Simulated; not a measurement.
# Calculations on BH2OBrF2

## 1. Relaxation

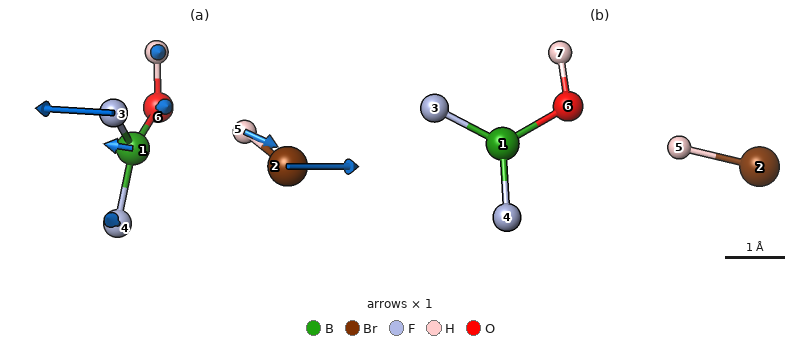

The structure of BH₂OBrF₂ (started from a transition state, displaced along its imaginary mode) before (left) and after (right) a relaxation, at one scale. The blue arrows give the displacements, at their true length.

A ball-and-stick model, seen at a tilt.

Computed with an electronic-structure code, RKS PBE0-D4/def2-TZVP. Set-up: force threshold 0.005 eV/Å; at most 200 steps.

Summarise the run.

Answer. The atom that moves furthest after the best rigid fit is F3 (1.69 Å). By element the largest moves are F 1.69 Å, Br 1.58 Å, O 0.80 Å, H 0.67 Å, B 0.53 Å. Among the contacts that change: B1–Br2 2.708 → 4.490 Å, Br2–O6 2.854 → 3.468 Å, Br2–H5 1.381 → 1.429 Å, B1–F4 1.326 → 1.314 Å. After 32 accepted moves (40 points after the start) the energy has fallen by 13.7 kcal/mol. The largest force component goes from 2.2 to 0.0031 eV/Å. The line search rejected the trial steps at points 3, 7, 14, 17, 25, 27, 28, 31 of the run, counted from 0. Cost: 96 s on 4 threads of Arm Neoverse V2, with other jobs on the host.

## 2. Relaxation

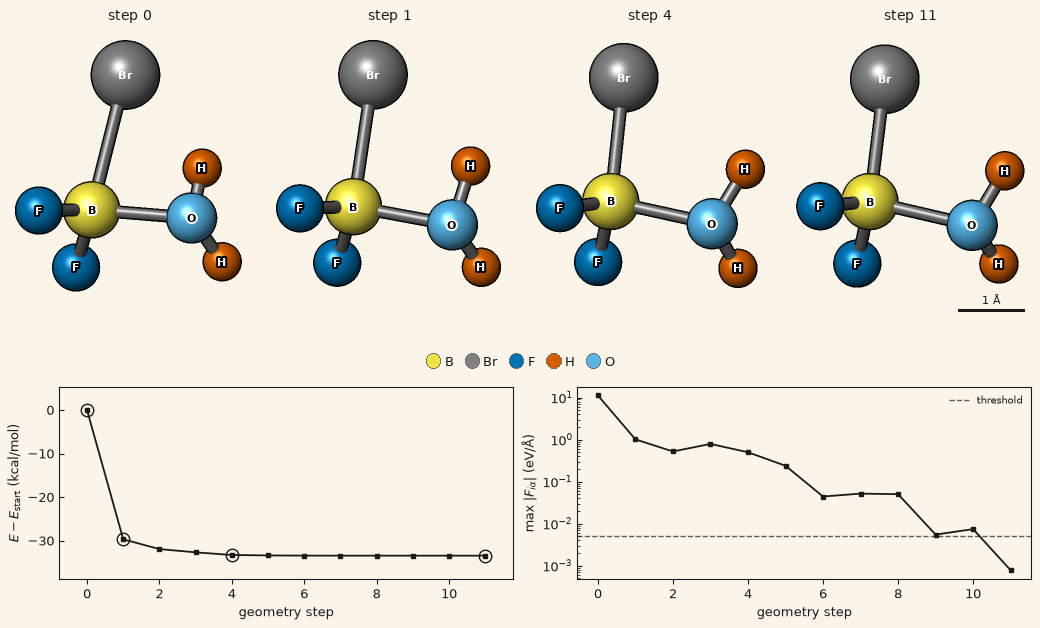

Frames of a relaxation of BH₂OBrF₂ (started from a transition state, displaced along its imaginary mode), marked on the history of the run. A ball-and-stick model, seen face on.

These are results of RKS PBE0-D4/def2-TZVP, not measurements. Set-up: force threshold 0.005 eV/Å; at most 200 steps.

Question: What happens along the run?

Answer: An H atom moves most after the best rigid fit: 0.44 Å. By element the largest moves are H 0.44 Å, Br 0.34 Å, B 0.14 Å, O 0.11 Å, F 0.07 Å. Among the contacts that change: Br–H 2.042 → 2.625 Å, B–Br 2.223 → 2.013 Å, H–O 0.813 → 0.969 Å, B–O 1.594 → 1.689 Å. Bond angles that change, for instance: Br–B–O 86.4° → 102.0°, B–O–H 91.9° → 106.9°, F–B–O 109.2° → 101.7°. The energy falls by 33.4 kcal/mol in 11 geometry steps. Largest force component: 11 eV/Å at the start, 0.00078 eV/Å at the end. From step 0 to 1: the Br atom moves most (0.20 Å), energy −29.7 kcal/mol. From step 1 to 4: an H atom moves most (0.24 Å), energy −3.59 kcal/mol. From step 4 to 11: an H atom moves most (0.12 Å), energy −0.16 kcal/mol.

| step | E − E(0), kcal/mol | largest force component, eV/Å |
| --- | --- | --- |
| 0 | 0.00 | 11.2081 |
| 1 | -29.68 | 1.0113 |
| 2 | -31.92 | 0.5212 |
| 3 | -32.67 | 0.7883 |
| 4 | -33.27 | 0.4993 |
| 5 | -33.37 | 0.2379 |
| 6 | -33.42 | 0.0442 |
| 7 | -33.42 | 0.0517 |
| 8 | -33.43 | 0.0502 |
| 9 | -33.43 | 0.0055 |
| 10 | -33.43 | 0.0074 |
| 11 | -33.43 | 0.0008 |

## 3. Reaction

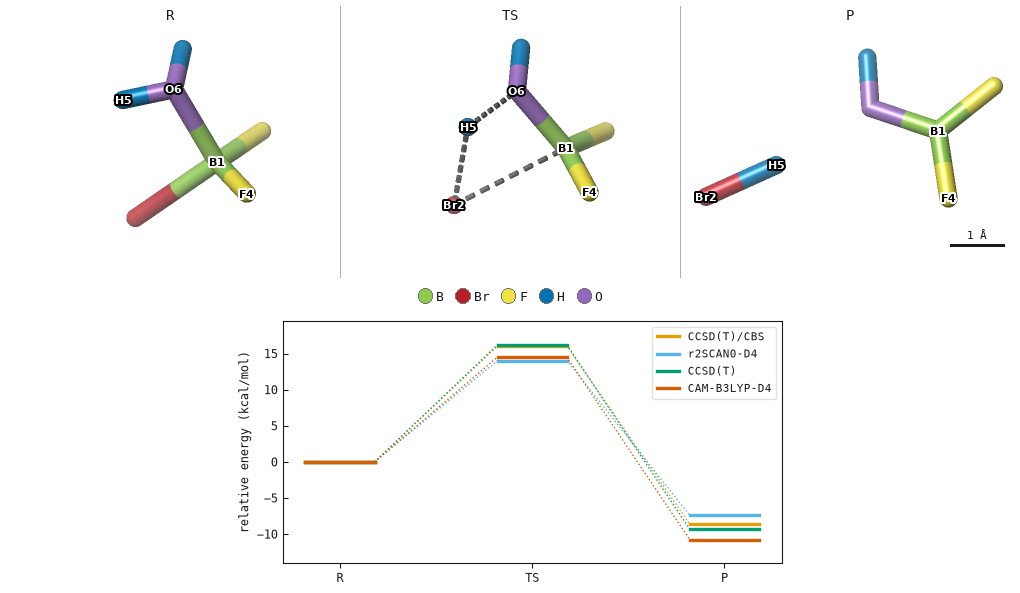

A reaction step of BH₂OBrF₂, with its energy diagram. Style: stick. Shown face on. Dashed sticks mark bonds that form or break.

Stationary points at PBE0-D4/def2-TZVP, single-point energies with CCSD(T)/CBS, r2SCAN0-D4, CCSD(T), CAM-B3LYP-D4 (def2-TZVPP where no basis is named). The energies are electronic, without zero-point or thermal terms, and both ends are the minima reached downhill from the saddle, with any fragments still in contact. CCSD(T)/CBS stands for a frozen-core estimate: MP2 correlation extrapolated from def2-TZVPP and def2-QZVPP, CCSD(T) minus MP2 from the smaller set.

What happens, and what does it cost?

Answer. Counted by bonded pieces, R holds BH₂BrOF₂ and P holds BHOF₂ + HBr. From R over the saddle to P, a bond forms: Br–H (2.62 → 1.71 → 1.43 Å). Bonds break: B–Br (2.01 → 2.47 → 4.49 Å), H–O (0.97 → 1.21 → 2.05 Å). Bonds that stay but change much: B–O (1.69 → 1.48 → 1.35 Å). The saddle has one imaginary mode, 921i cm⁻¹. With CCSD(T)/CBS the barrier is 16.0 kcal/mol from R and 24.7 kcal/mol from P, and P lies 8.6 kcal/mol below R.

| level | barrier from R (kcal/mol) | barrier from P (kcal/mol) | P less R (kcal/mol) |
| --- | --- | --- | --- |
| CCSD(T)/CBS | 16.0 | 24.7 | −8.6 |
| r2SCAN0-D4 | 14.0 | 21.4 | −7.4 |
| CCSD(T) | 16.2 | 25.6 | −9.3 |
| CAM-B3LYP-D4 | 14.5 | 25.3 | −10.8 |

Against CCSD(T)/CBS, CCSD(T) comes closest on the barrier from R (+0.2 kcal/mol) and r2SCAN0-D4 misses most (−2.0 kcal/mol).
